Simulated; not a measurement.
**InGa5As5P (zincblende [001] superlattice): converging the G0W0 gap**

Aim: see how the G0W0 gap of InGa5As5P (zincblende [001] superlattice) on PBEsol moves with empty bands and screening cutoff, and what each rung costs.

Calculated with an electronic-structure code; G0W0 on PBEsol, plane waves, PAW; PAW set soft_1.

## (1) Set-up

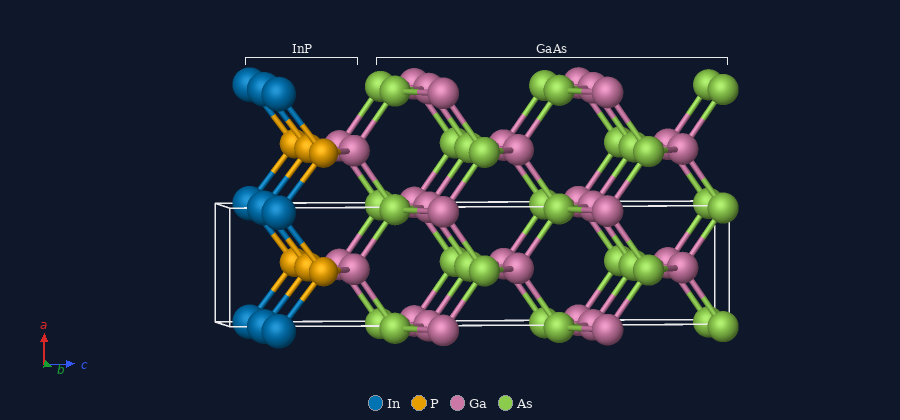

The starting structure, seen from the side, with the c axis across the page (indium blue, phosphorus orange, gallium pink, arsenic green). 2×2×1 cells are drawn. Some periodic images of atoms are drawn too.

The cell holds 12 atoms: 1 In, 1 P, 5 Ga and 5 As. Its edges and angles: a = 4.030 Å, b = 4.023 Å, c = 17.090 Å, α = 90.0°, β = 90.0°, γ = 90.0°. It derives from InP. Regions: InP, 2 atoms (1 In and 1 P); GaAs, 10 atoms (5 Ga and 5 As). The structure's axis is c.

As a file:

```cif
data_structure
_symmetry_space_group_name_H-M 'P 1'
_symmetry_Int_Tables_number 1
_cell_length_a 4.0298
_cell_length_b 4.0231
_cell_length_c 17.0897
_cell_angle_alpha 90.000
_cell_angle_beta 90.000
_cell_angle_gamma 90.000
_cell_volume 277.06
loop_
_atom_site_label
_atom_site_type_symbol
_atom_site_fract_x
_atom_site_fract_y
_atom_site_fract_z
_atom_site_occupancy
In1 In 0.00000 0.00000 0.05131 1
P2 P 0.50000 0.00000 0.14082 1
Ga3 Ga 0.50000 0.50000 0.21655 1
As4 As 0.00000 0.50000 0.29865 1
Ga5 Ga 0.00000 0.00000 0.38083 1
As6 As 0.50000 0.00000 0.46296 1
Ga7 Ga 0.50000 0.50000 0.54528 1
As8 As 0.00000 0.50000 0.62737 1
Ga9 Ga 0.00000 0.00000 0.70973 1
As10 As 0.50000 0.00000 0.79186 1
Ga11 Ga 0.50000 0.50000 0.87436 1
As12 As 0.00000 0.50000 0.95560 1
```

The structure was relaxed with PBEsol. The runs that relaxed it are not among those shown.

## (2) 292 empty bands, screening to 60 eV

Now the one-shot GW correction: screening in the RPA, then the self-energy of the levels asked for. This step takes PAW set soft_1 files.

Input file input.yaml:

```yaml
crystal:
  lattice:
    - [4.0297510915, 0.0, 0.0]
    - [0.0, 4.0230831466, 0.0]
    - [0.0, 0.0, 17.0896678541]
  atoms:
    - { symbol: In, position: [0.0, 0.0, 0.051311497] }
    - { symbol: P, position: [0.5, 0.0, 0.1408201969] }
    - { symbol: Ga, position: [0.5, 0.5, 0.2165492488] }
    - { symbol: As, position: [0.0, 0.5, 0.2986497971] }
    - { symbol: Ga, position: [0.0, 0.0, 0.3808264573] }
    - { symbol: As, position: [0.5, 0.0, 0.4629574688] }
    - { symbol: Ga, position: [0.5, 0.5, 0.5452768029] }
    - { symbol: As, position: [0.0, 0.5, 0.6273725276] }
    - { symbol: Ga, position: [0.0, 0.0, 0.7097326253] }
    - { symbol: As, position: [0.5, 0.0, 0.7918639746] }
    - { symbol: Ga, position: [0.5, 0.5, 0.8743633287] }
    - { symbol: As, position: [0.0, 0.5, 0.9555952554] }
kpoints:
  mp_grid: { grid: [4, 4, 2] }
hamiltonian:
  xc: pbesol
  pseudopotentials: { kind: paw, paw: { folder: soft_1 }, xc_functional: pbe }
scf:
  occupations: { method: fixed }
gw:
  n_empty_bands: 292
  ecut_chi: 60
  qp_bands: [v4, c4]
  qp_kpoints: band_edges
  screening: { model: contour_deformation }
```

Launch:

```bash
dft run input.yaml --threads 3 --pin off --max-ram 92160MiB --backend cuda --events-out ev --progress --plain --runs-dir out --devices 1 --max-vram 13GiB
```

Numbers of over 12 decimals in the logs are rounded to 6 here.

The log of the run:

```text
GPUs: using 1 of 1 available (devices: 1).
Engine: dft, x86_64-unknown-linux-gnu
Pseudopotentials: kind: paw
Pseudopotential: In, paw, valence charge 13, recommended cutoff 420 eV (normal), soft_1/In.paw
Pseudopotential: P, paw, valence charge 5, recommended cutoff 420 eV (normal), soft_1/P.paw
Pseudopotential: Ga, paw, valence charge 13, recommended cutoff 420 eV (normal), soft_1/Ga.paw
Pseudopotential: As, paw, valence charge 15, recommended cutoff 420 eV (normal), soft_1/As.paw
Functional definition: PBEsol
  exchange = pbesol_x
  correlation = pbesol_c
device memory: the entry about to start is reckoned to put 4.7 GiB on a device that reports 46.5 GiB free (of which the cap on the GPU budget leaves the run 13.0 GiB)
GPU FFT provider: cuFFT
GPU libraries: cuBLAS 13.8.2, cuFFT 12.4.0, cuSOLVER 12.3.4
Crystal: 12 atoms, lattice volume = 277.058 Å³
Basis set: ecut = 420 eV, 5449 PW (Γ)
Bands: 95, of which v1, the nominal top of the filled ones, is band 79 counted from 1 (78 counted from 0)
Symmetry: 4 space group operations
Space group: Pmm2 (ITA 25), of the structure as read, at distance tolerance 6.5e-5 Å
k-points: 18 of 32
Non-local potential: In, projectors of the file, l = 0: 2, l = 1: 2, l = 2: 2, l = 3: 1
Non-local potential: P, projectors of the file, l = 0: 2, l = 1: 2, l = 2: 1
Non-local potential: Ga, projectors of the file, l = 0: 2, l = 1: 2, l = 2: 3, l = 3: 1
Non-local potential: As, projectors of the file, l = 0: 2, l = 1: 2, l = 2: 3, l = 3: 1
PAW form: soft (Blöchl's): semilocal exchange-correlation on the pseudo side does not see the compensation charge
PAW frozen core: In, regenerated for the run's functional, and the local potential with it (the file was generated under x = pbe(κ = 0.804, μ = 0.219515), c = pbe(β = 0.066725))
PAW frozen core: P, regenerated for the run's functional, and the local potential with it (the file was generated under x = pbe(κ = 0.804, μ = 0.219515), c = pbe(β = 0.066725))
PAW frozen core: Ga, regenerated for the run's functional, and the local potential with it (the file was generated under x = pbe(κ = 0.804, μ = 0.219515), c = pbe(β = 0.066725))
PAW frozen core: As, regenerated for the run's functional, and the local potential with it (the file was generated under x = pbe(κ = 0.804, μ = 0.219515), c = pbe(β = 0.066725))
PAW one-centre angular grid: In, 590 points (default); XC on 64 Gauss nodes
PAW one-centre angular grid: P, 110 points (default); XC on 64 Gauss nodes
PAW one-centre angular grid: Ga, 590 points (default); XC on 64 Gauss nodes
PAW one-centre angular grid: As, 590 points (default); XC on 64 Gauss nodes
Initial density: superposition of atomic densities (chi_scale 0.1, normalization cell, long waves kept (reshape's long-wave potential 0.53 eV rms))
Initial wavefunctions: pseudopotential atomic-orbital guess
GPU buffer pool allocated for 87480 grid points (all kernels)
GPU transforms: local potential and band sums: pruned to the plane-wave sphere, on 27×27×120
Functional: x = pbesol(κ = 0.804, μ = 0.123457), c = pbesol(β = 0.046)
SCF iter   1: F=—  HF=-49050.951426 eV  |F-HF|=—  |Δ(HF+E_count)|=         —  Δρ=4.15e-2  dr2=5.53e0  ethr=3.10e-3  ⟨swp⟩=5.0  Hψ=5672  notcnv=0  defer=226
preconditioner: auto → Resta (q_TF=auto, 2.485 Å⁻¹)  ε∞=3.6  [insulator: Δε(μ)=0.133 eV  Ē_g=14.331 eV  n_scr=84 (ndim 8)  ℏωp=23.2 eV  f_vac=0.001  ε∞_Penn≈3.6]
SCF iter   2: F=—  HF=-49050.176005 eV  |F-HF|=—  |Δ(HF+E_count)|=   7.75e-1  Δρ=2.32e-2  dr2=1.27e0  ethr=3.10e-3  ⟨swp⟩=2.2  Hψ=2069  notcnv=0  defer=220
SCF iter   3: F=—  HF=-49049.968365 eV  |F-HF|=—  |Δ(HF+E_count)|=   2.08e-1  Δρ=1.06e-2  dr2=3.64e-1  ethr=8.05e-4  ⟨swp⟩=2.2  Hψ=1938  notcnv=0  defer=245
SCF iter   4: F=—  HF=-49049.908160 eV  |F-HF|=—  |Δ(HF+E_count)|=   6.02e-2  Δρ=1.82e-3  dr2=1.88e-2  ethr=2.30e-4  ⟨swp⟩=3.1  Hψ=2649  notcnv=0  defer=247
SCF iter   5: F=—  HF=-49049.908702 eV  |F-HF|=—  |Δ(HF+E_count)|=   5.42e-4  Δρ=1.03e-3  dr2=3.90e-3  ethr=1.19e-5  ⟨swp⟩=2.9  Hψ=3253  notcnv=0  defer=252
SCF iter   6: F=—  HF=-49049.909339 eV  |F-HF|=—  |Δ(HF+E_count)|=   6.37e-4  Δρ=4.55e-4  dr2=1.08e-3  ethr=2.47e-6  ⟨swp⟩=2.0  Hψ=2980  notcnv=0  defer=252
SCF iter   7: F=—  HF=-49049.909388 eV  |F-HF|=—  |Δ(HF+E_count)|=   4.96e-5  Δρ=1.07e-4  dr2=6.47e-5  ethr=6.80e-7  ⟨swp⟩=2.0  Hψ=2544  notcnv=0  defer=252
SCF iter   8: F=—  HF=-49049.909436 eV  |F-HF|=—  |Δ(HF+E_count)|=   4.76e-5  Δρ=4.86e-5  dr2=1.25e-5  ethr=4.10e-8  ⟨swp⟩=2.0  Hψ=3010  notcnv=0  defer=222
SCF iter   9: F=—  HF=-49049.909446 eV  |F-HF|=—  |Δ(HF+E_count)|=   1.02e-5  Δρ=2.08e-5  dr2=2.13e-6  ethr=7.89e-9  ⟨swp⟩=2.0  Hψ=2509  notcnv=0  defer=223
SCF iter  10: F=—  HF=-49049.909447 eV  |F-HF|=—  |Δ(HF+E_count)|=   1.01e-6  Δρ=8.84e-6  dr2=3.43e-7  ethr=1.35e-9  ⟨swp⟩=2.1  Hψ=2928  notcnv=0  defer=223
SCF iter  11: F=-49049.909447 eV  HF=-49049.909447 eV  |F-HF|=2.13e-8  |Δ(HF+E_count)|=   1.13e-7  Δρ=2.31e-6  dr2=1.91e-8  ethr=6.33e-11  ⟨swp⟩=11.4  Hψ=8445  notcnv=0
SCF 1 converged in 11 iterations: F = -49049.909447 eV  dr2 = 1.91e-8
  greatest PAW one-centre occupation: 0.999 electrons in one spin orbital (limit 2), on the As atom at site 5 (counted from 0), in its partial waves of l = 2
device memory: the entry about to start is reckoned to put 5.7 GiB (of the 5.9 GiB reckoned in all, the device holds 0.2 GiB already) on a device that reports 45.5 GiB free (of which the cap on the GPU budget leaves the run 12.8 GiB)
NSCF: frozen V_eff on 18 k-points
the band table was solved once the SCF had ended and its energy, with any forces and stress, was formed, with the checks that follow a solve (6199 applications of the Hamiltonian). They found nothing against the state; the energy, forces and stress were not computed again (output.eigenvalues in the input reference)
device memory: the entry about to start is reckoned to put 6.5 GiB on a device that reports 45.7 GiB free (of which the cap on the GPU budget leaves the run 13.0 GiB)
NSCF: frozen V_eff on 18 k-points
G₀W₀ screening: q 1/18
[... further progress lines ...]
SCF converged after 11 iterations
Free energy (F): -49049.909447 eV
Harris-Foulkes:  -49049.909447 eV  (|F-HF|=2.13e-8)
Internal energy: -49049.909447 eV  (E = F + TS)
E sigma→0 (E₀):  -49049.909447 eV
Fermi energy:    7.690282 eV
--- Per-component energies (eV) ---
  E_band       = -1679.453115
  E_kinetic    = 1337.499902
  E_local      = -21450.867992  (includes V_loc(G=0)·N_el)
  E_nonlocal   = -2058.726536
  E_hartree    = 12090.822976
  E_xc         = -877.774598
  E_vxc        = -799.569125  (∫ρ·V_xc dr)
  E_paw        = -24298.912831  (= ΣΔE_a)
  E_vpaw       = -2889.429570  (= ΣTr[D̂ρ^β])
  E_aug_tail   = -0.000883  (compensation charges beyond the density's cutoff)
  E_ewald      = -13801.378533
  E_core_change = 9.429046  (= ΣΔE_core)
  E_smearing   = -0.000000  (= −TS)
  E_closure    = -0.000000  (closes the sum)
  Σ components = -49049.909447   (vs F -49049.909447, Δ=0.00e0)
--- Band table (eV; the first three rows and the last of 18) ---
  k-point 0: bands = [... 75 lower, 6.8436, 7.5693, 7.6152, 7.6903, 8.0185, 8.9314, 9.0851, 9.1887, ... 12 higher]
  k-point 1: bands = [... 75 lower, 7.2231, 7.2419, 7.3459, 7.4904, 8.8591, 8.9480, 9.1579, 9.2519, ... 12 higher]
  k-point 2: bands = [... 75 lower, 6.7658, 6.7712, 6.8758, 7.3369, 9.0193, 9.1975, 9.4994, 9.7457, ... 12 higher]
  k-point 17: bands = [... 75 lower, 4.8072, 4.8121, 4.8331, 4.8543, 9.3438, 9.5341, 9.5658, 9.6477, ... 12 higher]
--- G₀W₀: contour deformation, 8 samples at zero and on the imaginary axis and 1 off it, 32 q-points, 292 empty bands' worth ---
  eigenvalues of the whole cell's RPA ε∞ on this k-mesh (on a slab, of 1 + 4πα/V) = 63.0262, 88.0921, 136.5254; static W/v taken at q = 0 is 0.006721
  gw.qp_kpoints: band_edges: 11 of 18 stored k-points solved, in 1 pass; an edge of the gap read off the rows below is read off those points alone
    valence top: of the k-points left out ik 3 came nearest to being solved in a further pass, in band 79 (counted from 1, as in the quasiparticle table): it holds the edge there only if its correction is more favourable than any solved in that band by at least 0.504 eV; those differ by 0.136 eV
    conduction bottom: of the k-points left out ik 3 came nearest to being solved in a further pass, in band 80 (counted from 1, as in the quasiparticle table): it holds the edge there only if its correction is more favourable than any solved in that band by at least 0.660 eV; those differ by 0.497 eV
  `?` marks the rows in doubt; gw_qp.tsv's column doubts and the gw_qp event give each row's grounds
    ik  band        ε_KS         Σx   Σc(E_QP)       V_xc       Z   E_QP_lin       E_QP  E_QP is
     0    76      6.8436   -16.0798     1.6968   -14.2586  0.7416     6.7185     6.7192  root
     0    77      7.5693   -16.1857     0.9536   -15.2019  0.7533     7.5390     7.5390  root
     0    78      7.6152   -16.8708     1.4604   -15.3382  0.7496     7.5428     7.5430  root
     0    79      7.6903   -16.7960     1.4441   -15.2842  0.7502     7.6224     7.6226  root
     0    80      8.0185   -11.8733    -3.1519   -15.7130  0.7635     8.7802     8.7063  root ?
     0    81      8.9314    -7.0372    -3.6668   -10.9293  0.7638     9.1597     9.1567  root
     0    82      9.0851    -7.5033    -3.6636   -11.4435  0.7619     9.3669     9.3618  root
     0    83      9.1887    -7.4522    -3.6727   -11.4051  0.7621     9.4743     9.4689  root
     1    76      7.2231   -16.5043     1.5569   -14.8471  0.7461     7.1223     7.1228  root
     1    77      7.2419   -16.5139     1.5528   -14.8678  0.7452     7.1483     7.1486  root
     1    78      7.3459   -16.5421     1.5145   -14.9369  0.7475     7.2548     7.2552  root
     1    79      7.4904   -16.4425     1.4813   -14.8828  0.7483     7.4118     7.4120  root
     1    80      8.8591    -7.8893    -3.5565   -11.7421  0.7606     9.1617     9.1555  root
     1    81      8.9480    -7.7670    -3.5640   -11.6129  0.7634     9.2353     9.2300  root
     1    82      9.1579   -10.3626    -3.3106   -14.1500  0.7546     9.6543     9.6345  root
     1    83      9.2519   -10.6287    -3.1983   -14.2807  0.7540     9.7227     9.7056  root
     2    76      6.7658   -15.9551     1.3706   -14.5070  0.7466     6.6881     6.6883  root
     2    77      6.7712   -16.3225     1.7626   -14.4356  0.7404     6.6462     6.6470  root
     2    78      6.8758   -15.8523     1.3268   -14.4504  0.7478     6.8005     6.8008  root
     2    79      7.3369   -16.7446     1.5805   -15.0775  0.7467     7.2500     7.2503  root
     2    80      9.0193    -9.8875    -3.4048   -13.8152  0.7594     9.5682     9.5422  root
     2    81      9.1975    -9.8013    -3.4759   -13.7869  0.7598     9.7312     9.7071  root
     2    82      9.4994    -7.6924    -3.7756   -11.7808  0.7594     9.8200     9.8122  root
     2    83      9.7457    -9.4276    -3.7607   -13.6898  0.7510    10.2712    10.2473  root
     4    76      6.4237   -16.2880     1.8834   -14.2605  0.7394     6.2785     6.2797  root
[...]
17    76      4.8072   -15.4292     2.2908   -12.9248  0.7179     4.5906     4.5936  root
    17    77      4.8121   -15.2202     2.2651   -12.7531  0.7168     4.6075     4.6102  root
    17    78      4.8331   -15.3935     2.3411   -12.8433  0.7147     4.6214     4.6240  root
    17    79      4.8543   -15.1625     2.1902   -12.7685  0.7201     4.6479     4.6506  root
    17    80      9.3438    -7.1983    -3.6010   -11.0302  0.7645     9.5779     9.5746  root
    17    81      9.5341    -7.0679    -3.6526   -10.9201  0.7645     9.7360     9.7337  root
    17    82      9.5658    -7.1247    -3.6588   -10.9862  0.7646     9.7709     9.7685  root
    17    83      9.6477    -6.9729    -3.6813   -10.8449  0.7639     9.8406     9.8385  root
```

Wall time 62 s (1 × NVIDIA H100 80GB HBM3 (shared by 6 runs) with 3 threads of AMD EPYC 7R13 (Zen 3), shared host); peak memory 2.1 GiB; 1.7 min of CPU time.

The column dr2 measures how far the density is from self-consistency, as an energy; F and HF (Harris–Foulkes) agree once it is small.

This step gave:

```
bands summed                                 : 371
RPA ε∞ on this mesh (eigenvalues)            : 63.03, 88.09, 136.5
plane waves in the screening matrix          : 305
q-points in the mesh                         : 32
G0W0 gap on the mesh                         : 1.084 eV
k of the valence top                         : 0, 0, 0
k of the conduction bottom                   : 0, 0, 0
starting gap on the mesh                     : 0.3282 eV
Z at the valence top                         : 0.7502
Z at the conduction bottom                   : 0.7635
least direct G0W0 gap on the computed points : 1.084 eV
```

The gap on the mesh goes from 0.33 eV to 1.08 eV, a correction of +0.76 eV. The program marks an edge row as in doubt. Between the two edge states, bare exchange in place of the xc potential would open the gap by 5.35 eV, and correlation takes back 4.60 eV.

(Continued in part 2 of 2.)

[Paths, hosts, dates, memory and timing lines, banners, echoed tables and standing remarks are left out of the program output.]

[Logs are printed without paths, hosts, clocks, repeated set-up lines and the standing remarks that a program may print on its own settings, such as how far it seeks lower states.]

[Runs of the session that timed out or met a known fault of the program may be left out.]

[Cells called generated may have been cut or substituted from an entry of the Crystallography Open Database or the Materials Project.]

[Hosts, paths, dates, database ids (printed as entryN), source tags and the programs' standing remarks are cut or masked in the printed files.]
